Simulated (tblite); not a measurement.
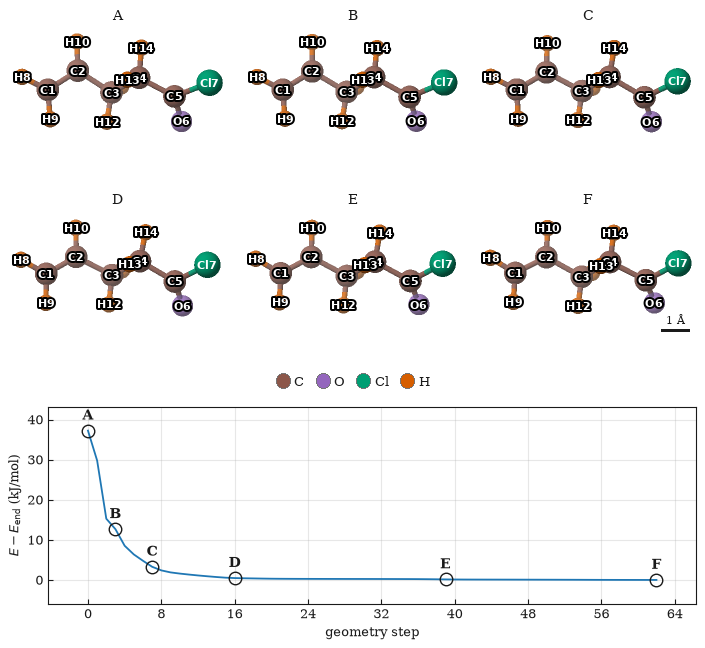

Frames of a relaxation of C5H7ClO, marked on the history of the run. A ball-and-stick model, seen from a free direction.

Computed with GFN2-xTB geometry optimisation, gas phase (tblite). 

What happens along the run?

The atom that moves furthest after the best rigid fit is an H atom (0.26 Å). By element the largest moves are H 0.26 Å, O 0.17 Å, Cl 0.13 Å, C 0.11 Å. Near-neighbour distances that change, for instance: C–O 1.227 → 1.182 Å, C–C 1.358 → 1.319 Å, C–H 1.123 → 1.093 Å, C–Cl 1.759 → 1.780 Å. Bond angles that change, for instance: C–C–C 115.3° → 124.5°, C–C–Cl 120.0° → 111.4°, C–C–H 122.8° → 115.2°. The energy falls by 37.2 kJ/mol in 62 geometry steps. From step 0 to 3: a C atom moves most (0.04 Å), energy −24.6 kJ/mol. From step 3 to 7: an H atom moves most (0.09 Å), energy −9.37 kJ/mol. From step 7 to 16: an H atom moves most (0.09 Å), energy −2.81 kJ/mol. From step 16 to 39: the O atom moves most (0.08 Å), energy −0.33 kJ/mol. From step 39 to 62: the O atom moves most (0.09 Å), energy −0.14 kJ/mol.

```
step  E − E(0), kJ/mol
   0              0.00
   1             -7.46
   2            -21.96
   3            -24.58
   4            -28.70
   5            -30.87
   6            -32.45
   7            -33.95
   8            -34.84
   9            -35.34
  10            -35.64
  13            -36.31
  15            -36.66
  18            -36.85
  21            -36.94
  24            -36.96
  26            -36.97
  29            -36.98
  32            -36.99
  35            -37.01
  37            -37.04
  40            -37.11
  43            -37.14
  46            -37.15
  48            -37.16
  51            -37.17
  54            -37.19
  57            -37.21
  59            -37.22
  62            -37.23
```

Timing: the GFN2-xTB geometry optimisation behind this (14 atoms in its input) needed 0.91 s of wall time on one thread of AMD EPYC 7R43, with a peak memory of 0.18 GiB. The host was shared with other jobs, which can slow a run.
